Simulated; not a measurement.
## From PBE to G0W0: Bi2Te3 (quintuple layer)

Wanted: the fundamental gap of Bi2Te3 (quintuple layer) with a many-body correction, and what it costs.

Method: PBE, then G0W0 on it, plane waves, PAW.

## 1. The structure

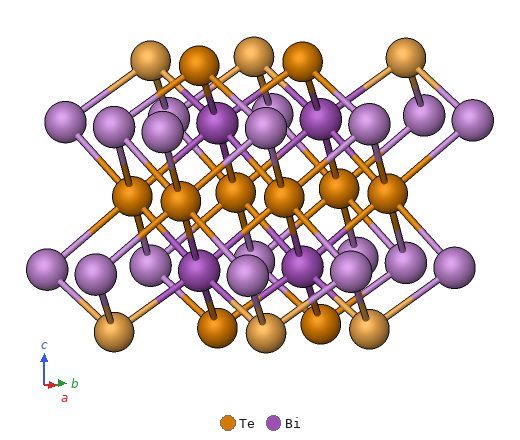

The starting structure, seen from the side, with the c axis up (tellurium orange, bismuth purple). 1×2×1 cells are drawn. Some periodic images of atoms are drawn too.

The cell holds 5 atoms: 3 Te and 2 Bi. Its edges and angles: a = 4.426 Å, b = 4.426 Å, c = 38.300 Å, α = 90.0°, β = 90.0°, γ = 120.0°. Vacuum lies along c.

The structure was relaxed with PBE. The runs that relaxed it are not among those shown. Spin-orbit coupling is left out unless a step names it. The Coulomb interaction is cut off across the vacuum.

## 2. The PBE band structure

The cheap functional maps the bands first; the places of the edges decide which points the dearer methods must see.

This step: DFT, PBE, plane waves, PAW; PAW set soft_1.

Contents of input.yaml:

```yaml
crystal:
  lattice:
    - [4.4255494105, 0.0, 0.0]
    - [-2.2127747053, 3.8326382152, 0.0]
    - [0.0, 0.0, 38.3]
  atoms:
    - { symbol: Te, position: [0.0, 0.0, 0.5] }
    - { symbol: Bi, position: [0.3333333333, 0.6666666667, 0.5538264211] }
    - { symbol: Bi, position: [0.6666666667, 0.3333333333, 0.4461735789] }
    - { symbol: Te, position: [0.6666666667, 0.3333333333, 0.5988334388] }
    - { symbol: Te, position: [0.3333333333, 0.6666666667, 0.4011665612] }
  periodic: [true, true, false]
kpoints:
  mp_grid: { grid: [6, 6, 1] }
  band_path:
    path:
      - [0, 0, 0]
      - [0.5, 0, 0]
      - [0.3333333333333, 0.3333333333333, 0]
      - [0, 0, 0]
    npoints: 10
hamiltonian:
  xc: pbe
  pseudopotentials: { kind: paw, paw: { folder: soft_1 } }
scf:
  occupations: { method: fermi_dirac, width: 0.02 }
  n_extra_bands: 5
output:
  eigenvalues: true
  write_density: true
  write_potential: true
  elf: true
  volumetric_format: npy
```

Command:

```console
$ dft run input.yaml --threads 4 --pin off --max-ram 17510MiB --backend cpu --events-out ev --progress --plain --runs-dir out
```

Numbers of over 12 decimals in the logs are rounded to 6 here.

The log of the run:

```text
scf.n_extra_bands = 5 over 39 filled bands (N_el = 78.0): the run solves 44 bands
Engine: dft, aarch64-unknown-linux-gnu
Pseudopotentials: kind: paw
Pseudopotential: Te, paw, valence charge 16, recommended cutoff 420 eV (normal), soft_1/Te.paw
Pseudopotential: Bi, paw, valence charge 15, recommended cutoff 420 eV (normal), soft_1/Bi.paw
Functional definition: PBE
  parameter kappa = 0.804
  parameter beta = 0.066725
  exchange = pbe_x(kappa = kappa, mu = beta*pi^2/3)
  correlation = pbe_c(beta = beta)
Crystal: 5 atoms, lattice volume = 649.627 Å³
Basis set: ecut = 420 eV, 12783 PW (Γ)
Bands: 44, of which v1, the nominal top of the filled ones, is band 39 counted from 1 (38 counted from 0)
Symmetry: 12 space group operations
Space group: P-3m1 (ITA 164), of the structure as read, at distance tolerance 8.7e-5 Å
k-points: 7 of 36
Non-local potential: Te, projectors of the file, l = 0: 2, l = 1: 2, l = 2: 2, l = 3: 1
Non-local potential: Bi, projectors of the file, l = 0: 2, l = 1: 2, l = 2: 2, l = 3: 1
PAW form: soft (Blöchl's): semilocal exchange-correlation on the pseudo side does not see the compensation charge
PAW one-centre angular grid: Te, 590 points (default); XC on 64 Gauss nodes
PAW one-centre angular grid: Bi, 590 points (default); XC on 64 Gauss nodes
Initial density: superposition of atomic densities (neutral atoms: chi_scale 0, normalization atom)
Initial wavefunctions: pseudopotential atomic-orbital guess
Functional: x = pbe(κ = 0.804, μ = 0.219515), c = pbe(β = 0.066725)
iter 1 solved again at ethr=2.24e-3 eV; its pass at ethr=3.10e-3 eV (dr2=1.74e0 eV) is discarded
SCF iter   1: F=—  HF=-45740.151242 eV  |F-HF|=—  |Δ(HF+E_count)|=         —  Δρ=1.02e-2  dr2=1.74e0  ethr=2.24e-3  ⟨swp⟩=1.1  Hψ=2110  notcnv=0
preconditioner: auto → Resta (q_TF=auto, 1.916 Å⁻¹)  ε∞=2.1  [insulator: Δε(μ)=1.267 eV  Ē_g=7.486 eV  σ=0.020 eV  W_gap=1.00  n_scr=100 (ndim 8)  ℏωp=7.7 eV  f_vac=0.702  D(μ)=0.00/eV (n_scr^D=0)  ε∞_Penn≈2.1  vacuum switching on, ρ_ref=4.1e-3 e/Å³]
SCF iter   2: F=—  HF=-45739.893478 eV  |F-HF|=—  |Δ(HF+E_count)|=   2.58e-1  Δρ=4.96e-3  dr2=1.14e0  ethr=2.23e-3  ⟨swp⟩=4.0  Hψ=549  notcnv=0
SCF iter   3: F=—  HF=-45739.851287 eV  |F-HF|=—  |Δ(HF+E_count)|=   4.22e-2  Δρ=3.92e-3  dr2=6.27e-1  ethr=1.46e-3  ⟨swp⟩=4.0  Hψ=488  notcnv=0  defer=6
SCF iter   4: F=—  HF=-45739.796472 eV  |F-HF|=—  |Δ(HF+E_count)|=   5.48e-2  Δρ=1.99e-3  dr2=6.61e-2  ethr=8.03e-4  ⟨swp⟩=2.4  Hψ=432  notcnv=0  defer=6
SCF iter   5: F=—  HF=-45739.791431 eV  |F-HF|=—  |Δ(HF+E_count)|=   5.04e-3  Δρ=5.47e-4  dr2=8.68e-3  ethr=8.47e-5  ⟨swp⟩=3.1  Hψ=444  notcnv=0  defer=6
SCF iter   6: F=—  HF=-45739.791046 eV  |F-HF|=—  |Δ(HF+E_count)|=   3.84e-4  Δρ=1.08e-4  dr2=7.06e-5  ethr=1.11e-5  ⟨swp⟩=2.7  Hψ=443  notcnv=0  defer=6
SCF iter   7: F=—  HF=-45739.791200 eV  |F-HF|=—  |Δ(HF+E_count)|=   1.53e-4  Δρ=3.46e-5  dr2=5.36e-6  ethr=9.05e-8  ⟨swp⟩=3.7  Hψ=755  notcnv=0  defer=6
SCF iter   8: F=—  HF=-45739.791202 eV  |F-HF|=—  |Δ(HF+E_count)|=   2.13e-6  Δρ=1.74e-5  dr2=3.72e-6  ethr=6.88e-9  ⟨swp⟩=2.7  Hψ=652  notcnv=0  defer=6
SCF iter   9: F=—  HF=-45739.791201 eV  |F-HF|=—  |Δ(HF+E_count)|=   7.56e-7  Δρ=4.00e-6  dr2=1.06e-7  ethr=1.28e-10  ⟨swp⟩=12.3  Hψ=1481  notcnv=0
SCF iter  10: F=-45739.791201 eV  HF=-45739.791201 eV  |F-HF|=2.31e-9  |Δ(HF+E_count)|=  1.82e-10  Δρ=7.53e-7  dr2=4.84e-9  ethr=1.28e-10  ⟨swp⟩=3.0  Hψ=652  notcnv=0
SCF 1 converged in 10 iterations: F = -45739.791201 eV  dr2 = 4.84e-9
  greatest PAW one-centre occupation: 0.998 electrons in one spin orbital (limit 2), on the Te atom at site 4 (counted from 0), in its partial waves of l = 2
NSCF: frozen V_eff on 31 k-points
WARN: The output density's exchange-correlation potential varies sharply where the density is thin. Do not read a vacuum level from v_tot or v_xc, or from such a field of the output density. On a cell that repeats whose density bears no net charge and no dipole along the vacuum's axis use v_es (v_loc + v_h of the components); under efield.dipole_correction with no amplitude use v_es + v_field, which holds any externa [...]
SCF converged after 10 iterations
Free energy (F): -45739.791201 eV
Harris-Foulkes:  -45739.791201 eV  (|F-HF|=2.31e-9)
Internal energy: -45739.791201 eV  (E = F + TS)
E sigma→0 (E₀):  -45739.791201 eV
Fermi energy:    -4.963850 eV
--- Per-component energies (eV) ---
  E_band       = -2085.945237
  E_kinetic    = 1017.849827
  E_local      = -214406.160802  (includes V_loc(G=0)·N_el)
  E_nonlocal   = 1014.633921
  E_hartree    = 106313.222661
  E_xc         = -669.831260
  E_vxc        = -566.317408  (∫ρ·V_xc dr)
  E_paw        = -35337.018482  (= ΣΔE_a)
  E_vpaw       = -1772.398646  (= ΣTr[D̂ρ^β])
  E_aug_tail   = 0.000673  (compensation charges beyond the density's cutoff)
  E_ewald      = 96327.512260
  E_smearing   = -0.000000  (= −TS)
  E_closure    = 0.000000  (closes the sum)
  Σ components = -45739.791201   (vs F -45739.791201, Δ=0.00e0)
--- Band table (eV; the first three rows and the last of 7) ---
  k-point 0: bands = [... 35 lower, -6.1895, -5.9179, -5.7187, -5.7187, -4.4857, -3.8529, -3.8529, -3.1048, ... 1 higher]
  k-point 1: bands = [... 35 lower, -6.5911, -5.8037, -5.6631, -5.4779, -4.0213, -3.5127, -3.4394, -2.7672, ... 1 higher]
  k-point 2: bands = [... 35 lower, -6.9379, -6.2809, -5.8529, -5.8150, -3.8836, -3.2044, -3.0312, -2.2654, ... 1 higher]
  k-point 6: bands = [... 35 lower, -7.6002, -6.4675, -5.8174, -5.8174, -3.4477, -2.8643, -2.8643, -1.5925, ... 1 higher]
```

Run time: 11 s. Hardware: 4 threads of Arm Neoverse V1, shared host; peak memory 1.1 GiB.

In the SCF lines HF is the Harris–Foulkes energy and dr2 the Hartree energy of the density residual, in eV; the loop may stop once dr2 is under the threshold and the program's other checks hold. Hψ counts applications of the Hamiltonian.

Numbers from this step:

- filled bands: 39
- gap: 0.9523 eV
- valence top at: k = (0.100, 0.100, 0.000)
- conduction bottom at: Γ
- least direct gap: 1.233 eV
- cell height: 38.3 Å
- thickness between outer atoms: 7.571 Å
- ionisation potential (top face): 5.438 eV
- electron affinity (top face): 4.486 eV

The gap is indirect, with the least direct gap 0.28 eV higher.

Electronic bands along the path, in eV, zero at the top of the highest nominally filled band:

| point | band 36 | band 37 | band 38 | band 39 | band 40 | band 41 | band 42 | band 43 |
| --- | --- | --- | --- | --- | --- | --- | --- | --- |
| Γ | -0.75 | -0.48 | -0.28 | -0.28 | 0.95 | 1.59 | 1.59 | 2.33 |
| M | -1.68 | -0.96 | -0.60 | -0.48 | 1.52 | 2.27 | 2.31 | 3.28 |
| K | -2.16 | -1.03 | -0.38 | -0.38 | 1.99 | 2.57 | 2.57 | 3.85 |
| Γ | -0.75 | -0.48 | -0.28 | -0.28 | 0.95 | 1.59 | 1.59 | 2.33 |

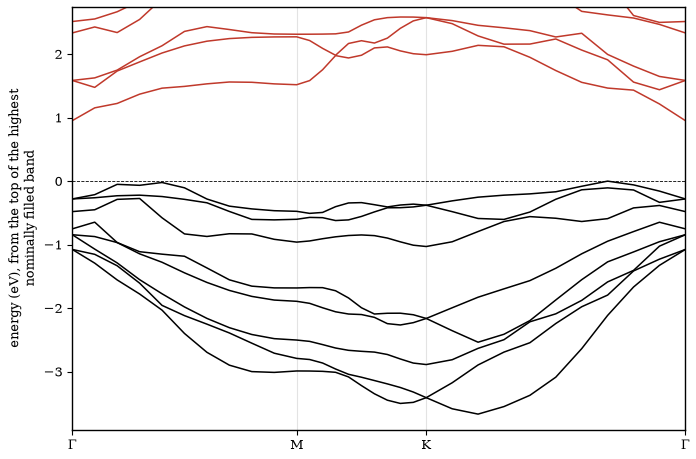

Electronic bands along the path; lines of filled and empty bands in two colours.

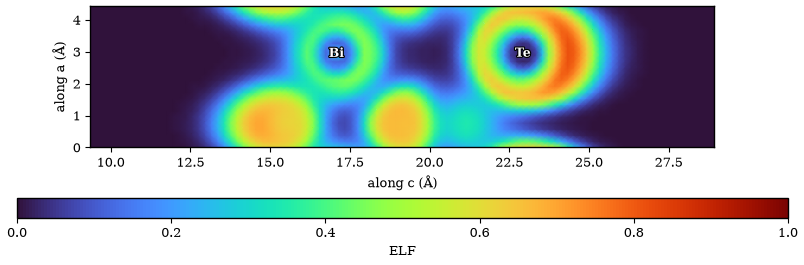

ELF in the ca plane at fractional y = 0.333, with atoms of Bi and Te within 0.2 Å of it. It is the smooth field of the valence electrons, not physical close to the nuclei. The far vacuum is left out of the map.

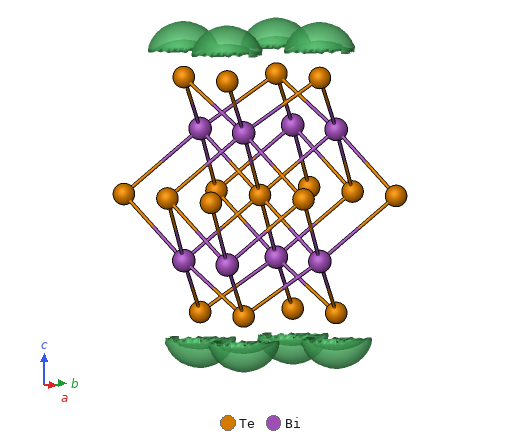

Surface of ELF = 0.74. 2×2×1 cells are drawn.

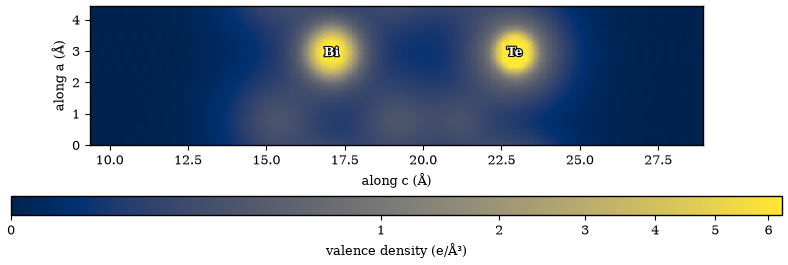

Valence density in the ca plane at fractional y = 0.333, with atoms of Bi and Te within 0.2 Å of it. It is the smooth field of the valence electrons, not physical close to the nuclei. The colour scale is stretched toward low values. The far vacuum is left out of the map.

## 3. One-shot GW

G0W0 replaces the xc potential by the self-energy, built once from these orbitals. Only a window of levels is corrected, while the sums run over the empty bands that the input names. This step takes PAW set soft_1 files.

This step: G0W0 on PBE, plane waves, PAW; PAW set soft_1.

input.yaml, the sections that differ from step 2:

```yaml
kpoints:
  mp_grid: { grid: [6, 6, 1] }
scf:
  occupations: { method: fixed }
  convergence: { dr2_threshold: 1.0e-10 }
gw:
  n_empty_bands: 773
  ecut_chi: 65.0
  qp_bands: [v2, c2]
  qp_kpoints: band_edges
  screening: { model: contour_deformation }
# crystal, hamiltonian: as in step 2
# output: removed
```

The log of the run:

```text
[...]
Crystal: 5 atoms, lattice volume = 649.627 Å³
Basis set: ecut = 420 eV, 12783 PW (Γ)
Bands: 47, of which v1, the nominal top of the filled ones, is band 39 counted from 1 (38 counted from 0)
Symmetry: 12 space group operations
[...]
k-points: 7 of 36
[...]
SCF iter  12: F=-45739.791201 eV  HF=-45739.791201 eV  |F-HF|=1.09e-10  |Δ(HF+E_count)|=  1.38e-10  Δρ=5.06e-8  dr2=1.55e-11  ethr=1.00e-12  ⟨swp⟩=24.1  Hψ=2385  notcnv=0
SCF 1 converged in 12 iterations: F = -45739.791201 eV  dr2 = 1.55e-11
[...]
NSCF: frozen V_eff on 7 k-points
G₀W₀ screening: q 1/7
[... further progress lines ...]
SCF converged after 12 iterations
Free energy (F): -45739.791201 eV
[...]
Internal energy: -45739.791201 eV  (E = F + TS)
E sigma→0 (E₀):  -45739.791201 eV
Fermi energy:    -5.477839 eV
[...]
--- Band table (eV; the first three rows and the last of 7) ---
  k-point 0: bands = [... 35 lower, -6.1894, -5.9178, -5.7186, -5.7186, -4.4857, -3.8528, -3.8528, -3.1048, ... 4 higher]
  k-point 1: bands = [... 35 lower, -6.5911, -5.8037, -5.6630, -5.4778, -4.0213, -3.5127, -3.4394, -2.7672, ... 4 higher]
  k-point 2: bands = [... 35 lower, -6.9379, -6.2809, -5.8529, -5.8150, -3.8836, -3.2044, -3.0312, -2.2654, ... 4 higher]
  k-point 6: bands = [... 35 lower, -7.6002, -6.4675, -5.8173, -5.8173, -3.4477, -2.8642, -2.8642, -1.5925, ... 4 higher]
--- G₀W₀: contour deformation, 7 samples at zero and on the imaginary axis and 2 off it, 36 q-points, 773 empty bands' worth ---
  eigenvalues of the whole cell's RPA ε∞ on this k-mesh (on a slab, of 1 + 4πα/V) = 1.2525, 7.7607, 7.7607; static W/v taken at q = 0 is 0.301725
  gw.qp_kpoints: band_edges: 7 of 7 stored k-points solved, in 1 pass; an edge of the gap read off the rows below is read off those points alone
    ik  band        ε_KS         Σx   Σc(E_QP)       V_xc       Z   E_QP_lin       E_QP  E_QP is
     0    38     -5.7186   -15.1736     1.2063   -13.7004  0.7068    -5.9882    -5.9855  root
     0    39     -5.7186   -15.1736     1.2063   -13.7004  0.7068    -5.9882    -5.9855  root
     0    40     -4.4857    -9.4967    -2.8896   -12.5951  0.7387    -4.2756    -4.2769  root
     0    41     -3.8528   -10.1502    -2.6871   -13.0360  0.7228    -3.6529    -3.6541  root
     1    38     -5.6630   -15.2553     1.2353   -13.7622  0.7062    -5.9232    -5.9208  root
     1    39     -5.4778   -15.0019     0.9909   -13.7976  0.7074    -5.6930    -5.6913  root
     1    40     -4.0213    -9.7757    -2.8588   -12.8466  0.7307    -3.8078    -3.8092  root
     1    41     -3.5127   -10.3144    -2.8178   -13.3551  0.7183    -3.2882    -3.2899  root
     2    38     -5.8529   -14.3590     0.9477   -13.1785  0.7054    -6.0877    -6.0856  root
     2    39     -5.8150   -15.1617     1.3188   -13.5727  0.7033    -6.0881    -6.0853  root
     2    40     -3.8836    -9.4626    -2.8968   -12.5503  0.7286    -3.6915    -3.6927  root
     2    41     -3.2044   -10.2149    -2.9648   -13.4131  0.7134    -2.9688    -2.9709  root
     3    38     -6.0387   -14.6515     1.2522   -13.1295  0.6970    -6.3116    -6.3085  root
     3    39     -5.9134   -15.1246     1.3684   -13.4778  0.7016    -6.1948    -6.1917  root
     3    40     -3.9202    -9.2460    -2.9071   -12.3302  0.7293    -3.7421    -3.7431  root
     3    41     -3.1661   -10.0784    -2.9872   -13.2935  0.7132    -2.9361    -2.9382  root
     4    38     -5.7234   -14.6567     0.9878   -13.4429  0.7065    -5.9513    -5.9494  root
     4    39     -5.6056   -14.9912     0.9827   -13.7847  0.7081    -5.8311    -5.8293  root
     4    40     -3.6970    -9.8251    -2.8686   -12.9052  0.7256    -3.4841    -3.4856  root
     4    41     -3.1998   -10.0208    -3.0523   -13.3127  0.7154    -2.9578    -2.9602  root
     5    38     -5.9609   -14.8840     1.3406   -13.2717  0.6984    -6.2358    -6.2327  root
     5    39     -5.7015   -14.9127     1.0481   -13.6346  0.7065    -5.9334    -5.9315  root
     5    40     -3.5458    -9.3554    -2.9311   -12.4765  0.7240    -3.3546    -3.3558  root
     5    41     -3.1549    -9.7958    -3.1315   -13.1633  0.7137    -2.9165    -2.9189  root
     6    38     -5.8173   -14.8437     1.2053   -13.3859  0.7026    -6.0723    -6.0698  root
     6    39     -5.8173   -14.8437     1.2053   -13.3859  0.7026    -6.0723    -6.0698  root
     6    40     -3.4477    -9.1239    -3.0311   -12.3523  0.7216    -3.2492    -3.2505  root
     6    41     -2.8642    -9.9384    -3.1999   -13.3866  0.7063    -2.6134    -2.6159  root
```

It took 16 min on 4 threads; peak memory 7.9 GiB.

Numbers from this step:

- bands summed: 812
- plane waves in the screening matrix: 741
- q-points in the mesh: 36
- G0W0 gap on the mesh: 1.414 eV
- k of the valence top: 0, 0.1667, 0
- k of the conduction bottom: 0, 0, 0
- starting gap on the mesh: 0.9921 eV
- Z at the valence top: 0.7074
- Z at the conduction bottom: 0.7387
- least direct G0W0 gap on the computed points: 1.709 eV

The gap on the mesh goes from 0.99 eV to 1.41 eV, a correction of +0.42 eV. Between the two edge states, bare exchange in place of the xc potential would open the gap by 4.30 eV, and correlation takes back 3.88 eV. The start differs from the 0.95 eV found before because this mesh misses an edge.

Limits: finite bands, cutoff and mesh; coarse mesh for a sheet; no spin-orbit coupling. v1 is the top filled band, c1 the lowest empty one. Levels before and after the correction, in eV, zero at the valence-band top of each column:

|  | conduction bottom | valence top |
| --- | --- | --- |
| Kohn-Sham | 0.99 | 0.00 |
| G0W0 | 1.41 | 0.00 |

|  | level | occupation | energy (eV) |
| --- | --- | --- | --- |
| Kohn-Sham | Γ v2-v1 | 2 | -0.241 |
| Kohn-Sham | Γ c1 | 0 | 0.992 |
| Kohn-Sham | Γ c2 | 0 | 1.625 |
| Kohn-Sham | (0 0.167 0) v2 | 2 | -0.185 |
| Kohn-Sham | (0 0.167 0) v1 | 2 | 0.000 |
| Kohn-Sham | (0 0.167 0) c1 | 0 | 1.457 |
| Kohn-Sham | (0 0.167 0) c2 | 0 | 1.965 |
| G0W0 | Γ v2-v1 | 2 | -0.294 |
| G0W0 | Γ c1 | 0 | 1.414 |
| G0W0 | Γ c2 | 0 | 2.037 |
| G0W0 | (0 0.167 0) v2 | 2 | -0.229 |
| G0W0 | (0 0.167 0) v1 | 2 | 0.000 |
| G0W0 | (0 0.167 0) c1 | 0 | 1.882 |
| G0W0 | (0 0.167 0) c2 | 0 | 2.401 |

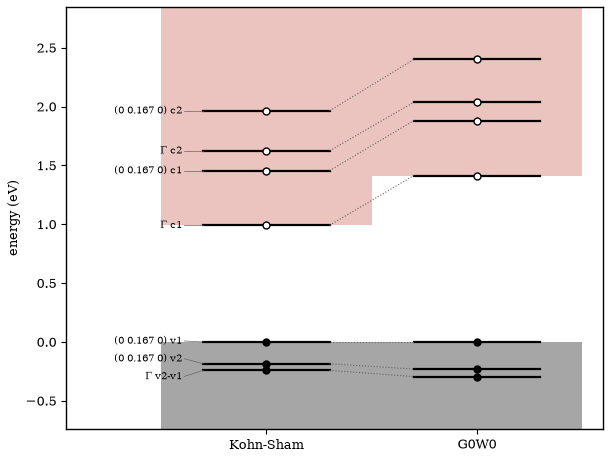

Levels before and after the correction. Shaded: valence and conduction bands. Filled marks are occupied levels, open marks empty ones.

(Part 1 of 2 ends here.)

[Paths, hosts, dates, memory and timing lines, banners, echoed tables and standing remarks are left out of the program output.]

[Logs are printed without paths, hosts, clocks, repeated set-up lines and the standing remarks that a program may print on its own settings, such as how far it seeks lower states.]

[Runs of the session that timed out or met a known fault of the program may be left out.]

[Cells called generated may have been cut or substituted from an entry of the Crystallography Open Database or the Materials Project.]

[Hosts, paths, dates, database ids (printed as entryN), source tags and the programs' standing remarks are cut or masked in the printed files.]
